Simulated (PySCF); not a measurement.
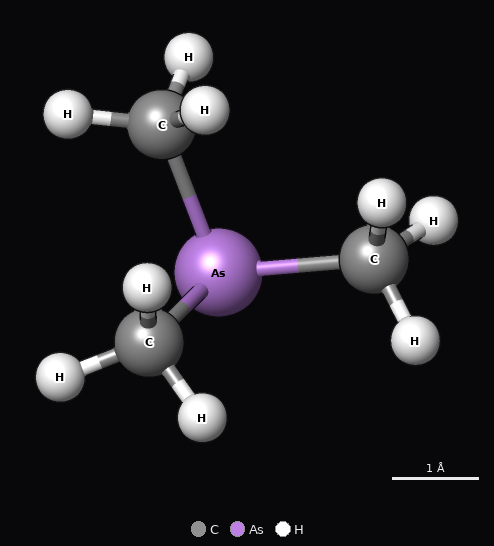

*The input geometry (ball-and-stick view, seen at a tilt).*

## Run report: C$_{3}$H$_{9}$As, NMR shielding calculation

System: C$_{3}$H$_{9}$As (trimethylarsine), SMILES C[As](C)C.
Method: GIAO PBE0/pcSseg-1 NMR shielding, non-relativistic, gas phase (PySCF 2.14.0).

The geometry comes from this level: GFN2-xTB, MD frame at 800 fs, 300 K. It belongs to a series of runs on one base structure; here: MD frame at 800 fs, 300 K. Figures and captions count atoms from 1; the log counts them from 0 in places.

Input file:
```
{"job": {"kind": "nmr", "xc": "PBE0", "basis": "pcSseg-1", "pop": false}, "charge": 0, "multiplicity": 1}
C     -0.316600     1.463600    -0.241600
As    -0.151600     0.035800     1.149800
C      0.462200    -1.364800    -0.087500
C     -2.083700    -0.267500     0.870800
H     -1.074400     1.289200    -0.989200
H      0.649700     1.514200    -0.790800
H     -0.490700     2.507200     0.112000
H     -0.269600    -1.627400    -0.929800
H      0.656300    -2.335000     0.523800
H      1.390300    -1.145100    -0.690900
H     -2.218000    -0.571800    -0.219400
H     -2.396400    -1.089800     1.480500
H     -2.778500     0.571500     1.081800
```

The first line tells a small driver script what to run in PySCF; the rest is the geometry in Å.

Launched with:
```bash
OMP_NUM_THREADS=1 python <driver script> task.json out
```

Log:
```
coarse grid: 45120 points
cycle   1  E = -2354.8600458189  dE = -9.215e-01  |g| = 7.886e-01  |ddm| = 3.139e+00
cycle   2  E = -2354.8295860135  dE =  3.046e-02  |g| = 7.396e-01  |ddm| = 8.688e-01
cycle   3  E = -2354.9141081085  dE = -8.452e-02  |g| = 1.294e-01  |ddm| = 6.094e-01
cycle   4  E = -2354.9182536804  dE = -4.146e-03  |g| = 2.593e-02  |ddm| = 1.509e-01
cycle   5  E = -2354.9184202775  dE = -1.666e-04  |g| = 5.169e-03  |ddm| = 2.602e-02
cycle   6  E = -2354.9184268918  dE = -6.614e-06  |g| = 1.560e-03  |ddm| = 5.849e-03
final grid: 95048 points
cycle   7  E = -2354.9184360627  dE =  5.070e-07  |g| = 2.113e-03  |ddm| = 3.738e-03
cycle   8  E = -2354.9184348164  dE =  1.246e-06  |g| = 3.011e-03  |ddm| = 4.379e-03
cycle   9  E = -2354.9184372934  dE = -2.477e-06  |g| = 1.163e-04  |ddm| = 2.560e-03
cycle  10  E = -2354.9184372964  dE = -2.957e-09  |g| = 2.828e-05  |ddm| = 1.350e-04
cycle  11  E = -2354.9184372965  dE = -1.628e-10  |g| = 2.207e-06  |ddm| = 2.403e-05
```

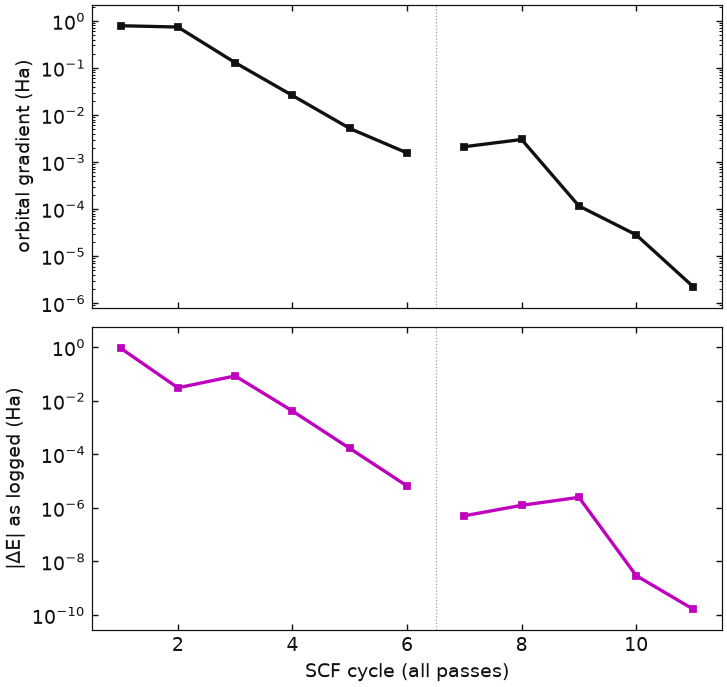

*Convergence of the self-consistent field: orbital gradient and size of the energy change against the SCF cycle. The dotted line marks the change from a coarse to the final integration grid.*

The first 6 cycles use a coarse grid, the final grid takes over at cycle 7, and the field converges after 11 cycles in all.

```
converged SCF energy = -2354.9184372965

GIAO shielding tensors (ppm)
atom      isotropic    diamagn.    paramagn.     s11        s22        s33       span
  0 C      163.805     249.028     -85.223    144.607    154.804    192.003     47.396
  1 As    1524.216    2872.781   -1348.565   1358.567   1502.547   1711.534    352.967
  2 C      158.102     248.813     -90.712    135.667    153.643    184.995     49.327
  3 C      157.433     248.313     -90.880    131.971    157.131    183.198     51.227
  4 H       31.350      32.171      -0.820     27.217     29.682     37.152      9.935
  5 H       30.364      30.599      -0.236     25.108     27.404     38.578     13.470
  6 H       29.827      29.296       0.531     25.334     26.237     37.910     12.576
  7 H       29.675      29.688      -0.013     25.567     27.668     35.790     10.223
  8 H       28.689      27.722       0.967     23.715     25.458     36.895     13.181
  9 H       29.478      29.419       0.059     25.264     26.146     37.022     11.758
 10 H       29.926      29.852       0.074     25.898     28.378     35.501      9.603
 11 H       30.564      29.755       0.809     25.264     27.289     39.139     13.875
 12 H       29.799      28.906       0.893     25.643     26.483     37.270     11.627
```

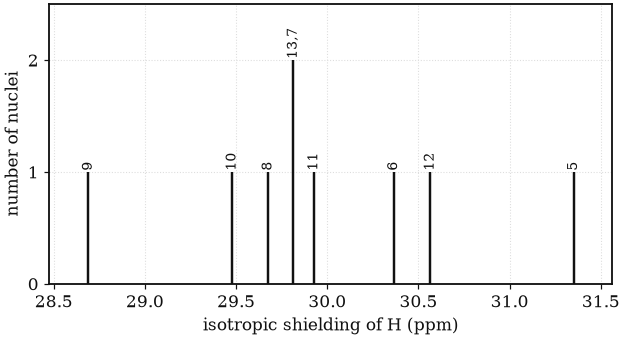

*Isotropic shieldings of the hydrogen nuclei in this fixed geometry, labelled by atom number; shielding grows to the right, so chemical shift grows to the left.*

The least shielded is H9 (28.7 ppm), the most shielded H5 (31.4 ppm).

Summary:

| quantity | value |
| --- | --- |
| outcome | converged |
| total energy | −2354.918437 hartree |
| HOMO | −6.95 eV |
| LUMO | 0.70 eV |
| dipole moment | 0.95 D |
| isotropic shielding, C | 157.4 to 163.8 ppm |
| isotropic shielding, As | 1524.2 ppm |
| isotropic shielding, H | 28.7 to 31.4 ppm |
| hardware | 1 CPU thread, shared host |
| wall time | 31 s |
| peak memory | 0.82 GiB |

Notes:

Spin–orbit coupling is left out, which matters for the heavy atoms.

Hardware: one thread of Intel Xeon at 2.5 GHz. The machine was shared with other jobs.
